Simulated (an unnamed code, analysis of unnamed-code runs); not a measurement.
**Charge state 0 of V_O-V_O (F2 centre) in SiO2 (P3_121)**

Aim: the structure, spin and electronic states of V_O-V_O (F2 centre) in SiO2 (P3_121) with charge 0. The model is a cell of 72 host atoms with 2 O taken out.

Calculated with the unnamed code; plane-wave PAW DFT, LDA; relaxation and single points of a defect supercell.

## Step 1: Starting point

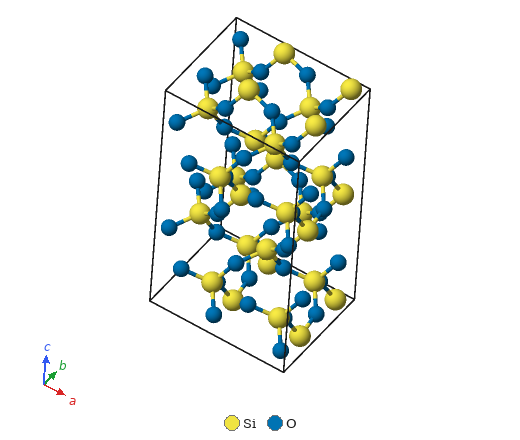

The cell as given, from a free direction (silicon yellow, oxygen blue). Some periodic images of atoms are drawn too.

The cell holds 70 atoms: 24 Si and 46 O. Cell: a = 9.736 Å, b = 9.736 Å, c = 10.733 Å, α = 90.0°, β = 90.0°, γ = 120.0°. It derives from SiO2 (space group P3_121). Nearest the centre at fractional (0.360, 0.360, 0.500): Si11 at 0.90 Å, O6 at 2.26 Å, O12 at 2.26 Å, Si26 at 2.88 Å, Si36 at 2.88 Å, O51 at 3.12 Å, O21 at 3.12 Å, O65 at 3.31 Å.

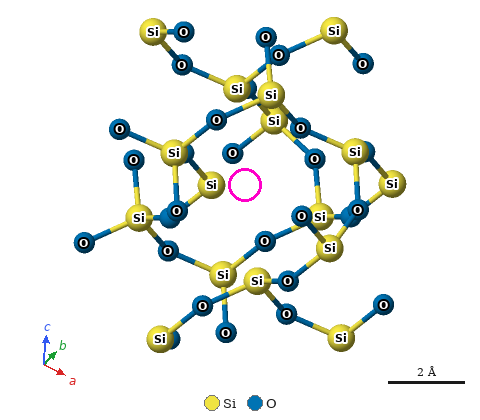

The atoms within 5 Å of the centre. A ring marks the centre wherever it is empty.

Structure file:

```xyz
70
Lattice="9.7358 0.0000 0.0000 -4.8679 8.4314 0.0000 0.0000 0.0000 10.7330" Properties=species:S:1:pos:R:3 pbc="T T T"
Si    2.2631    0.0000    1.7888
Si   -1.1316    1.9599    3.5777
Si    1.3024    2.2558    0.0000
O     1.3305    1.1629    1.1859
O     3.1955    0.5708    2.9747
O     0.3419    1.7337    4.1806
O    -1.1034    3.0528    2.3918
O     0.7616    3.6449    0.6029
Si    2.2631    0.0000    7.1553
Si   -1.1316    1.9599    8.9441
Si    1.3024    2.2558    5.3665
O     1.3305    1.1629    6.5524
O     3.1955    0.5708    8.3412
O     2.7758    2.4820   10.1300
O     0.3419    1.7337    9.5471
O    -1.1034    3.0528    7.7582
Si   -0.1708    4.2157    1.7888
Si   -3.5655    6.1756    3.5777
Si   -1.1316    6.4715    0.0000
O    -1.1034    5.3786    1.1859
O     0.7616    4.7865    2.9747
O     0.3419    6.6977    4.7635
O    -2.0921    5.9494    4.1806
O    -3.5374    7.2685    2.3918
O    -1.6724    7.8606    0.6029
Si   -0.1708    4.2157    7.1553
Si   -3.5655    6.1756    8.9441
Si   -1.1316    6.4715    5.3665
O    -1.1034    5.3786    6.5524
O     0.7616    4.7865    8.3412
O     0.3419    6.6977   10.1300
O    -2.0921    5.9494    9.5471
O    -3.5374    7.2685    7.7582
O    -1.6724    7.8606    5.9694
Si    7.1310    0.0000    1.7888
Si    3.7363    1.9599    3.5777
Si    6.1703    2.2558    0.0000
O     6.1984    1.1629    1.1859
O     8.0634    0.5708    2.9747
O     7.6437    2.4820    4.7635
O     5.2097    1.7337    4.1806
O     3.7644    3.0528    2.3918
O     5.6295    3.6449    0.6029
Si    7.1310    0.0000    7.1553
Si    3.7363    1.9599    8.9441
Si    6.1703    2.2558    5.3665
O     6.1984    1.1629    6.5524
O     8.0634    0.5708    8.3412
O     7.6437    2.4820   10.1300
O     5.2097    1.7337    9.5471
O     3.7644    3.0528    7.7582
O     5.6295    3.6449    5.9694
Si    4.6971    4.2157    1.7888
Si    1.3024    6.1756    3.5777
Si    3.7363    6.4715    0.0000
O     3.7644    5.3786    1.1859
O     5.6295    4.7865    2.9747
O     5.2097    6.6977    4.7635
O     2.7758    5.9494    4.1806
O     1.3305    7.2685    2.3918
O     3.1955    7.8606    0.6029
Si    4.6971    4.2157    7.1553
Si    1.3024    6.1756    8.9441
Si    3.7363    6.4715    5.3665
O     3.7644    5.3786    6.5524
O     5.6295    4.7865    8.3412
O     5.2097    6.6977   10.1300
O     2.7758    5.9494    9.5471
O     1.3305    7.2685    7.7582
O     3.1955    7.8606    5.9694
```

Known beforehand: the electronic dielectric constant, (2.48, 2.48, 2.52), and the static one, (4.62, 4.62, 4.84), from a response run on this crystal (DFPT, PBEsol) at that run's own cell.

The cell's shortest repeat is 9.7 Å.

## Step 2: Geometry, LDA

Each atom starts 0.05 Å or so off its site in a random direction: a symmetric start keeps its symmetry, and would miss off-centre moves and Jahn–Teller distortions. Forces are taken at the zone centre alone.

File q0.relax_smeared/input.yaml:

```yaml
crystal:
  lattice:
    - [4.86787855, 0.0, 0.0]
    - [-2.43393927, 4.21570649, 0.0]
    - [0.0, 0.0, 5.36648078]
  atoms:
    - { symbol: Si, position: [0.46491166, 0.0, 0.33333333] }
    - { symbol: Si, position: [0.0, 0.46491166, 0.66666667] }
    - { symbol: Si, position: [0.53508834, 0.53508834, 0.0] }
    - { symbol: O, position: [0.41124689, 0.27585145, 0.22098078] }
    - { symbol: O, position: [0.72414855, 0.13539543, 0.55431411] }
    - { symbol: O, position: [0.86460457, 0.58875311, 0.88764744] }
    - { symbol: O, position: [0.27585145, 0.41124689, 0.77901922] }
    - { symbol: O, position: [0.13539543, 0.72414855, 0.44568589] }
    - { symbol: O, position: [0.58875311, 0.86460457, 0.11235256] }
  supercell: [2, 2, 2]
  defects: [{ vacancy: 17 }, { vacancy: 5 }]
basis:
  ecutwfc: 420
  xc_grid: 2
hamiltonian:
  xc: lda
kpoints:
  mp_grid: { grid: [1, 1, 1] }
scf:
  occupations: { method: fermi_dirac, width: 0.01 }
  max_iter: 60
output:
  forces: true
  charged_corrections:
    epsilon: [2.48, 2.48, 2.52]
    static_epsilon: [4.62, 4.62, 4.84]
    defect_position: [0.360272, 0.360272, 0.5]
relax:
  f_tol: 0.01
  max_steps: 80
  random_displacement: { amplitude: 0.05, seed: 824 }
checkpoint:
  write: "../q0.relax_smeared.run"
  compress: false
  write_wavefunctions: true
  write_every: 100000
```

Run with:

```
> dft run input.yaml --threads 4 --pin off --max-ram 14131MiB --backend cpu --events-out ev --progress --plain --runs-dir out
```

Numbers of over 12 decimals in the logs are rounded to 6 here.

The program printed:

```text
[... repeated set-up lines and file paths are left out, and long positions are rounded to six places ...]
Engine: dft, aarch64-unknown-linux-gnu
Pseudopotentials: kind: paw
Pseudopotential: Si, paw, valence charge 4, recommended cutoff 420 eV (normal), Si.paw
Pseudopotential: O, paw, valence charge 6, recommended cutoff 420 eV (normal), O.paw
Functional definition: SPW92
  exchange = slater_x
  correlation = pw_c
Crystal: 70 atoms, lattice volume = 881.028 Å³
Basis set: ecut = 420 eV, 17231 PW (Γ), exchange–correlation on 144×144×144 points (8 copies of the dense FFT grid, shifted against one another)
Bands: 256, of which v1, the nominal top of the filled ones, is band 186 counted from 1 (185 counted from 0)
Symmetry: 1 space group operations
k-points: 1
Non-local potential: Si, projectors of the file, l = 0: 2, l = 1: 2, l = 2: 2
Non-local potential: O, projectors of the file, l = 0: 2, l = 1: 2, l = 2: 1
PAW form: soft (Blöchl's): semilocal exchange-correlation on the pseudo side does not see the compensation charge
PAW frozen core: Si, regenerated for the run's functional, and the local potential with it (the file was generated under x = pbe(κ = 0.804, μ = 0.219515), c = pbe(β = 0.066725))
PAW frozen core: O, regenerated for the run's functional, and the local potential with it (the file was generated under x = pbe(κ = 0.804, μ = 0.219515), c = pbe(β = 0.066725))
PAW one-centre angular grid: Si, 110 points (default); XC on 64 Gauss nodes
PAW one-centre angular grid: O, 110 points (default); XC on 64 Gauss nodes
Initial density: superposition of atomic densities (neutral atoms: chi_scale 0, normalization atom), corrected by the library's trained network
Initial wavefunctions: pseudopotential atomic-orbital guess
Functional: x = slater, c = lda
SCF iter   1: F=—  HF=-40224.943396 eV  |F-HF|=—  |Δ(HF+E_count)|=         —  Δρ=1.38e-2  dr2=1.58e0  ethr=1.77e-3  ⟨swp⟩=7.0  Hψ=1244  notcnv=0  defer=45
preconditioner: auto → Resta (q_TF=auto, 2.363 Å⁻¹)  ε∞=3.2  [insulator: Δε(μ)=2.381 eV  Ē_g=16.295 eV  σ=0.010 eV  W_gap=1.00  n_scr=212 (ndim 8)  ℏωp=24.1 eV  f_vac=0.094  D(μ)=0.00/eV (n_scr^D=0)  ε∞_Penn≈3.2]
SCF iter   2: F=—  HF=-40224.497871 eV  |F-HF|=—  |Δ(HF+E_count)|=   4.46e-1  Δρ=3.70e-3  dr2=5.40e-2  ethr=4.24e-4  ⟨swp⟩=2.0  Hψ=440  notcnv=0  defer=65
SCF iter   3: F=—  HF=-40224.485369 eV  |F-HF|=—  |Δ(HF+E_count)|=   1.25e-2  Δρ=1.72e-3  dr2=1.81e-2  ethr=1.45e-5  ⟨swp⟩=4.0  Hψ=342  notcnv=0  defer=65
SCF iter   4: F=—  HF=-40224.480820 eV  |F-HF|=—  |Δ(HF+E_count)|=   4.55e-3  Δρ=4.06e-4  dr2=1.37e-3  ethr=4.86e-6  ⟨swp⟩=2.0  Hψ=341  notcnv=0  defer=65
SCF iter   5: F=—  HF=-40224.480916 eV  |F-HF|=—  |Δ(HF+E_count)|=   9.62e-5  Δρ=1.64e-4  dr2=2.21e-4  ethr=3.68e-7  ⟨swp⟩=2.0  Hψ=404  notcnv=0  defer=65
SCF iter   6: F=—  HF=-40224.480926 eV  |F-HF|=—  |Δ(HF+E_count)|=   1.00e-5  Δρ=5.42e-5  dr2=3.10e-5  ethr=5.95e-8  ⟨swp⟩=2.0  Hψ=336  notcnv=0  defer=65
SCF iter   7: F=-40224.480930 eV  HF=-40224.480931 eV  |F-HF|=4.65e-7  |Δ(HF+E_count)|=   4.22e-6  Δρ=1.50e-5  dr2=1.72e-6  ethr=6.72e-10  ⟨swp⟩=3.0  Hψ=953  notcnv=0
SCF 1 converged in 7 iterations: F = -40224.480930 eV  dr2 = 1.72e-6
  greatest PAW one-centre occupation: 0.865 electrons in one spin orbital (limit 2), on the O atom at site 11 (counted from 0), in its partial waves of l = 0
relax step   1: F+E_penalty+E_count = -40224.48093019 eV  Δ(F+E_penalty+E_count) = +0.000e0 eV  max|allowed force component| = 3.953e0 eV/Å  Δτ_max = 0.0000 Å  (7 SCF iters, dr2 threshold 2.50e-6 eV, accepted)
[... the SCF cycles and remarks between the steps are left out from here to the last step ...]
relax step   2: F+E_penalty+E_count = -40226.90845645 eV  Δ(F+E_penalty+E_count) = -2.428e0 eV  max|allowed force component| = 2.495e0 eV/Å  Δτ_max = 0.1789 Å  (6 SCF iters, dr2 threshold 1.00e-4 eV, accepted)
relax step   3: F+E_penalty+E_count = -40228.45124191 eV  Δ(F+E_penalty+E_count) = -1.543e0 eV  max|allowed force component| = 6.150e-1 eV/Å  Δτ_max = 0.1965 Å  (6 SCF iters, dr2 threshold 1.00e-4 eV, accepted)
relax step   4: F+E_penalty+E_count = -40228.84459340 eV  Δ(F+E_penalty+E_count) = -3.934e-1 eV  max|allowed force component| = 3.255e-1 eV/Å  Δτ_max = 0.2000 Å  (7 SCF iters, dr2 threshold 2.36e-5 eV, accepted)
relax step   5: F+E_penalty+E_count = -40228.98393907 eV  Δ(F+E_penalty+E_count) = -1.393e-1 eV  max|allowed force component| = 3.972e-1 eV/Å  Δτ_max = 0.2000 Å  (7 SCF iters, dr2 threshold 6.62e-6 eV, accepted)
relax step   6: F+E_penalty+E_count = -40229.04280364 eV  Δ(F+E_penalty+E_count) = -5.886e-2 eV  max|allowed force component| = 1.459e-1 eV/Å  Δτ_max = 0.1522 Å  (6 SCF iters, dr2 threshold 4.42e-5 eV, accepted)
relax step   7: F+E_penalty+E_count = -40229.05249699 eV  Δ(F+E_penalty+E_count) = -9.693e-3 eV  max|allowed force component| = 3.082e-2 eV/Å  Δτ_max = 0.0384 Å  (6 SCF iters, dr2 threshold 2.87e-6 eV, accepted)
relax step   8: F+E_penalty+E_count = -40229.05238839 eV  Δ(F+E_penalty+E_count) = +1.086e-4 eV  max|allowed force component| = 5.427e-2 eV/Å  Δτ_max = 0.0427 Å  (7 SCF iters, rejected (line search))
relax step   9: F+E_penalty+E_count = -40229.05249784 eV  Δ(F+E_penalty+E_count) = -8.471e-7 eV  max|allowed force component| = 3.089e-2 eV/Å  Δτ_max = 0.0000 Å  (7 SCF iters, accepted)
relax step  10: F+E_penalty+E_count = -40229.05237090 eV  Δ(F+E_penalty+E_count) = +1.269e-4 eV  max|allowed force component| = 5.465e-2 eV/Å  Δτ_max = 0.0427 Å  (7 SCF iters, rejected (line search))
SCF iter   1: F=—  HF=-40229.057268 eV  |F-HF|=—  |Δ(HF+E_count)|=         —  Δρ=1.28e-3  dr2=1.01e-2  ethr=2.73e-5  ⟨swp⟩=6.0  Hψ=720  notcnv=0  defer=66
SCF iter   2: F=—  HF=-40229.054307 eV  |F-HF|=—  |Δ(HF+E_count)|=   2.96e-3  Δρ=6.77e-4  dr2=2.86e-3  ethr=2.72e-6  ⟨swp⟩=1.0  Hψ=295  notcnv=0  defer=66
SCF iter   3: F=—  HF=-40229.053291 eV  |F-HF|=—  |Δ(HF+E_count)|=   1.02e-3  Δρ=1.53e-4  dr2=1.36e-4  ethr=7.68e-7  ⟨swp⟩=2.0  Hψ=358  notcnv=0  defer=66
SCF iter   4: F=—  HF=-40229.053273 eV  |F-HF|=—  |Δ(HF+E_count)|=   1.84e-5  Δρ=5.19e-5  dr2=1.44e-5  ethr=3.65e-8  ⟨swp⟩=2.0  Hψ=369  notcnv=0  defer=66
SCF iter   5: F=—  HF=-40229.053524 eV  |F-HF|=—  |Δ(HF+E_count)|=   2.52e-4  Δρ=1.36e-5  dr2=1.45e-6  ethr=3.88e-9  ⟨swp⟩=2.0  Hψ=335  notcnv=0  defer=66
SCF iter   6: F=—  HF=-40229.053525 eV  |F-HF|=—  |Δ(HF+E_count)|=   6.96e-8  Δρ=6.44e-6  dr2=2.82e-7  ethr=3.91e-10  ⟨swp⟩=2.0  Hψ=369  notcnv=0  defer=66
SCF iter   7: F=-40229.053524 eV  HF=-40229.053524 eV  |F-HF|=4.80e-10  |Δ(HF+E_count)|=   4.63e-8  Δρ=1.35e-6  dr2=1.13e-8  ethr=2.69e-11  ⟨swp⟩=4.0  Hψ=772  notcnv=0
SCF 11 converged in 7 iterations: F = -40229.053524 eV  dr2 = 1.13e-8
relax step  11: F+E_penalty+E_count = -40229.05352449 eV  Δ(F+E_penalty+E_count) = -1.027e-3 eV  max|allowed force component| = 7.285e-3 eV/Å  Δτ_max = 0.0160 Å  (7 SCF iters, accepted)
NSCF: frozen V_eff on 1 k-points
the band table was solved once a step of the walk had ended and its energy, with any forces and stress, was formed, with the checks that follow a solve (1223 applications of the Hamiltonian). They found nothing against the state; [...]
SCF converged after 7 iterations
Free energy (F): -40229.053524 eV
Harris-Foulkes:  -40229.053524 eV  (|F-HF|=4.80e-10)
Internal energy: -40229.053524 eV  (E = F + TS)
E sigma→0 (E₀):  -40229.053524 eV
Fermi energy:    5.748898 eV
--- Per-component energies (eV) ---
  E_band       = -1634.594819
  E_kinetic    = 9254.011470
  E_local      = -22843.793122  (includes V_loc(G=0)·N_el)
  E_nonlocal   = 2914.531539
  E_hartree    = 8162.298731
  E_xc         = -4674.185179
  E_vxc        = -5453.129465  (∫ρ·V_xc dr)
  E_paw        = -18495.625728  (= ΣΔE_a)
  E_vpaw       = -1830.935071  (= ΣTr[D̂ρ^β])
  E_aug_tail   = 0.121797  (compensation charges beyond the density's cutoff)
  E_ewald      = -14552.895357
  E_core_change = 6.482326  (= ΣΔE_core)
  E_smearing   = -0.000000  (= −TS)
  E_closure    = -0.000000  (closes the sum)
  Σ components = -40229.053524   (vs F -40229.053524, Δ=0.00e0)
--- Forces (eV/Å), atoms counted from 1 ---
  atom   1  Si    -0.00271842     0.00395477     0.00662869
  atom   2  Si     0.00143041     0.00060445     0.00194550
  [... 3 atoms left out ...]
  atom   6  O     -0.00018497    -0.00195808    -0.00054840
  [... 4 atoms left out ...]
  atom  11  Si    -0.00175342    -0.00501948    -0.00101634
  atom  12  O     -0.00157331    -0.00007138    -0.00010062
  [... 8 atoms left out ...]
  atom  21  O      0.00006813    -0.00045493    -0.00067703
  [... 4 atoms left out ...]
  atom  26  Si     0.00682948    -0.00124451    -0.00629673
  [... 9 atoms left out ...]
  atom  36  Si    -0.00662358     0.00503447     0.00661633
  [... 14 atoms left out ...]
  atom  51  O     -0.00137590    -0.00020664    -0.00082078
  [... 7 atoms left out ...]
  atom  59  O     -0.00369675     0.00001427    -0.00062531
  [... 5 atoms left out ...]
  atom  65  O      0.00288048    -0.00279852    -0.00096809
  [... 5 atoms left out ...]
  max |Σ_I F_I| component: 1.21e-6 eV/Å
--- Band table (eV) ---
  k-point 0: bands = ["-16.8839", "-16.4632", "-16.4197", "-16.3703", [... 248 left out ...] "13.8423", "13.8504", "13.9016", "13.9707"]
--- Relaxed structure (11 steps of the walk, 9 accepted, 0 SCFs on fresh bases) ---
  F+E_penalty+E_count = -40229.05352449 eV   max|allowed force component| = 7.285e-3 eV/Å
  atoms:
    - { symbol: Si, position: [0.236613, -0.001368, 0.169249] }
    - { symbol: Si, position: [-0.011359, 0.236113, 0.332308] }
    [... 3 atoms left out ...]
    - { symbol: O, position: [0.124818, 0.231110, 0.411730] }
    [... 4 atoms left out ...]
    - { symbol: Si, position: [0.278959, 0.279920, 0.500208] }
    - { symbol: O, position: [0.230234, 0.125934, 0.588858] }
    [... 8 atoms left out ...]
    - { symbol: O, position: [0.366511, 0.573660, 0.277735] }
    [... 4 atoms left out ...]
    - { symbol: Si, position: [0.253456, 0.460715, 0.645699] }
    [... 9 atoms left out ...]
    - { symbol: Si, position: [0.459518, 0.254072, 0.354630] }
    [... 14 atoms left out ...]
    - { symbol: O, position: [0.573187, 0.367588, 0.722778] }
    [... 7 atoms left out ...]
    - { symbol: O, position: [0.639547, 0.712313, 0.392805] }
    [... 5 atoms left out ...]
    - { symbol: O, position: [0.711816, 0.640762, 0.607836] }
    [... 5 atoms left out ...]
```

Elapsed: 53 s, on 4 threads of Arm Neoverse V1, shared host; peak memory 0.98 GiB.

The steps of the relaxation:

| step | energy less that of the first step (eV) | largest force component (eV/Å) |
| --- | --- | --- |
| 1 | 0.0000 | 3.9528 |
| 2 | -2.4275 | 2.4953 |
| 3 | -3.9703 | 0.6150 |
| 4 | -4.3637 | 0.3255 |
| 5 | -4.5030 | 0.3972 |
| 6 | -4.5619 | 0.1459 |
| 7 | -4.5716 | 0.0308 |
| 8 | -4.5715 | 0.0543 |
| 9 | -4.5716 | 0.0309 |
| 10 | -4.5714 | 0.0546 |
| 11 | -4.5726 | 0.0073 |

Relaxation steps 8, 10 were tried and not accepted.

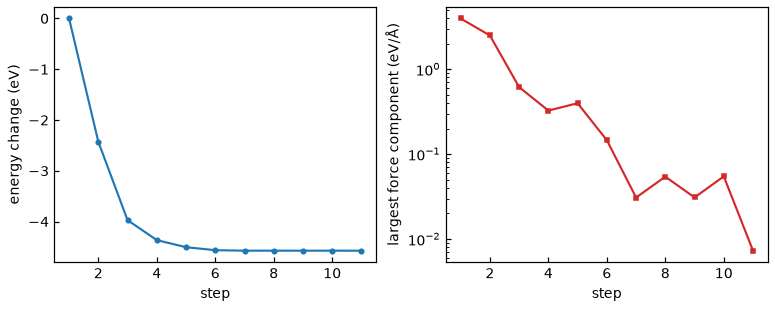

Energy and largest force along the relaxation.

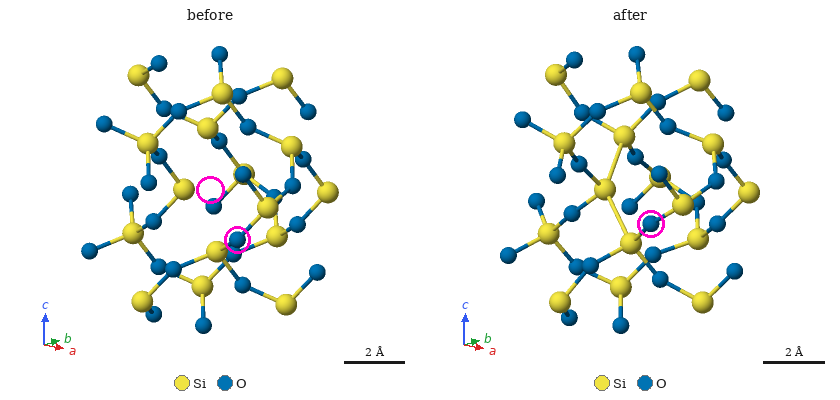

Before and after: the atoms that start within 5 Å of the centre. O41, which moves most, is ringed if it is among them. A ring with no atom in it marks the empty centre.

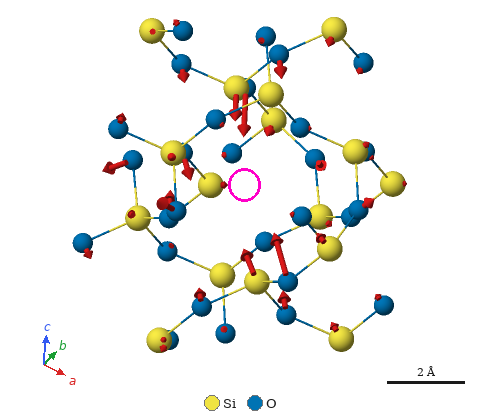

Displacements in the relaxation from the typed sites near the centre, exaggerated, the mean shift taken out; the longest in the cell stands for 0.80 Å. A ring marks the centre wherever it is empty.

The atoms that moved most (Å, from the sites as typed, ahead of the random displacement, the mean shift of all atoms taken out):

| atom | dx | dy | dz | length |
| --- | --- | --- | --- | --- |
| O41 | -0.609 | 0.217 | 0.468 | 0.798 |
| O29 | 0.494 | -0.413 | -0.467 | 0.795 |
| Si36 | -0.495 | 0.177 | 0.227 | 0.573 |
| Si26 | 0.400 | -0.336 | -0.227 | 0.570 |
| O40 | -0.423 | -0.136 | -0.283 | 0.527 |
| O34 | 0.093 | -0.429 | 0.280 | 0.520 |
| O6 | -0.247 | 0.210 | 0.237 | 0.402 |
| O12 | 0.302 | -0.106 | -0.234 | 0.397 |

The largest force component ends at 0.0073 eV/Å, within the tolerance of 0.01 eV/Å. The energy fell by 4.57 eV, counted from the randomly displaced start.

Neighbours of the ideal centre at the end:

| atom | distance (Å) |
| --- | --- |
| Si11 | 0.787 |
| O12 | 2.198 |
| O6 | 2.203 |
| Si36 | 2.332 |
| Si26 | 2.345 |
| O41 | 3.125 |
| O29 | 3.140 |
| O51 | 3.142 |
| O21 | 3.144 |

Among the atoms that came to bonding distance: Si26–Si11 2.46 Å (from 3.04); Si36–Si11 2.46 Å (from 3.04).

[end of part 1 of 2]

[Logs are printed without paths, hosts, clocks, repeated set-up lines and the standing remarks that a program may print on its own settings, such as how far it seeks lower states.]

[Hosts, paths, dates, database ids (printed as entryN), source tags and the programs' standing remarks are cut or masked in the printed files.]

[A defect's name tells the site on which it was built; relaxed atoms can leave that site.]

[For some hosts the program warned that the k-mesh of the response run may be too coarse for force constants and the static dielectric constant; such warnings are not shown here.]
